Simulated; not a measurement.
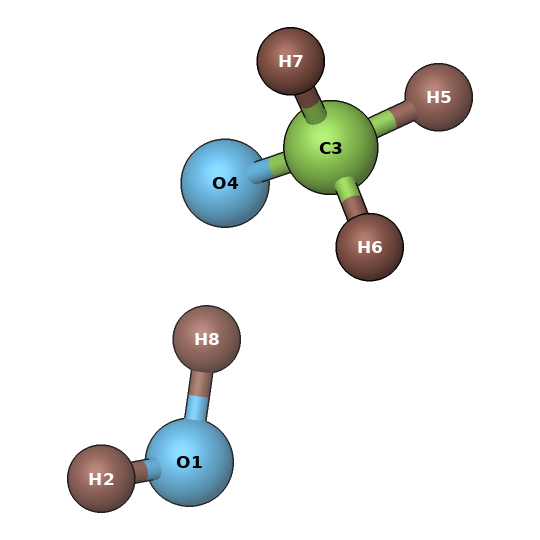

The atoms are numbered. Charge −1, singlet. The computed structure is the end point of a PBE0-D4/def2-TZVPD optimisation. No frequency run is at hand to confirm it as a minimum.

Give the bond lengths.

```tsv
bond	length (Å)
O1–H2	0.959
O1–H8	1.088
C3–O4	1.354
C3–H5	1.121
C3–H6	1.117
C3–H7	1.120
```

Time and hardware: the PBE0-D4/def2-TZVPD relaxation behind this (8 atoms in its input) took 18 s of wall time on 2 threads (processor not recorded). The program was a development build.
